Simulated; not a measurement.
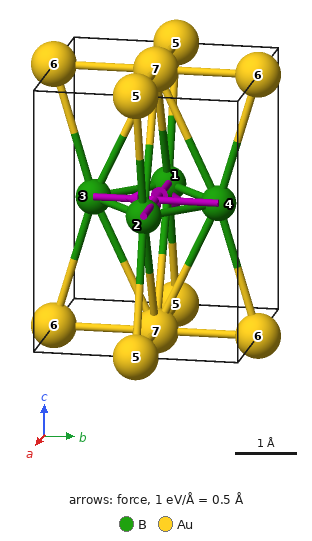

Starting geometry of crystalline B4Au3 (a generated structure, set up in P4/mmm) (coarse preliminary run) with the computed forces as purple arrows. A ball-and-stick model of the cell of the calculation, seen slightly off an axis.

All numbers below come from DFT PBE, scalar-relativistic, plane waves, PAW.

The input:
```yaml
crystal:
  lattice:
    - [3.43018385, 0.0, 0.0]
    - [0.0, 3.43018385, 0.0]
    - [0.0, 0.0, 4.45926118]
  atoms:
    - { symbol: B, position: [0.19432199, 0.5, 0.5] }
    - { symbol: B, position: [0.80567801, 0.5, 0.5] }
    - { symbol: B, position: [0.5, 0.19432199, 0.5] }
    - { symbol: B, position: [0.5, 0.80567801, 0.5] }
    - { symbol: Au, position: [0.0, 0.5, 0.0] }
    - { symbol: Au, position: [0.5, 0.0, 0.0] }
    - { symbol: Au, position: [0.5, 0.5, 0.0] }
basis:
  ecutwfc: 420
kpoints:
  mp_grid: { grid: [6, 6, 4] }
hamiltonian:
  xc: pbe
scf:
  occupations: { method: gaussian, width: 0.1 }
  lower_state_search: "off"
output:
  forces: true
  stress: true
  eigenvalues: true
relax:
  adjacent_minimum: "off"
  f_tol: 0.04
  max_steps: 70
  cell: { stress_tol: 0.4 }
```

Launched with:
```bash
dft run input.yaml --threads 1 --pin off --max-ram 2560MiB --backend cpu --events-out ev --progress --plain --runs-dir out
```

### Is this structure relaxed? If not, where do the atoms go?

It isn't relaxed: the largest force vector, on B atoms, is 3.16 eV/Å. The atoms end up moving mostly along the starting forces (cosine between the two patterns 1.00). The energy falls by 12579 meV per atom in 20 accepted moves (23 points after the start). Largest force component: 3.2 eV/Å at the start, 0.0041 eV/Å at the end. The pressure goes from 728.75 to 0.11 GPa. The SCF was repeated 3 times at an unchanged geometry on a basis and grid sized afresh for the cell, which shifted the energy by 440 meV per atom at most. The largest moves relative to the cell, 0.37 Å, are those of B1, B2, B3 and B4. B2 goes along −a. Au stays in place. The drawn cell changes as follows: a = b 3.430 → 5.424 Å (+58.1 %), c 4.459 → 3.838 Å (−13.9 %); the volume changes by +115.2 %. Among the contacts that change: B1–B2 1.333 → 2.845 Å, Au5–Au6 2.426 → 3.836 Å, Au5–Au7 1.715 → 2.712 Å, B1–B2 (another image) 2.097 → 2.579 Å. Bonds break: B1–B2 (1.33 → 2.85 Å), B3–B4 (1.33 → 2.85 Å). Bond angles that change, for instance: Au5–B2–Au5 146.7° → 106.9°, B1–Au5–B1 146.7° → 106.9°, B1–Au5–Au7 106.6° → 126.6°. The space group stays P4/mmm (No. 123). The run took 2.6 min on 1 thread of Arm Neoverse V1, with other jobs on the host, peak memory 0.42 GiB.
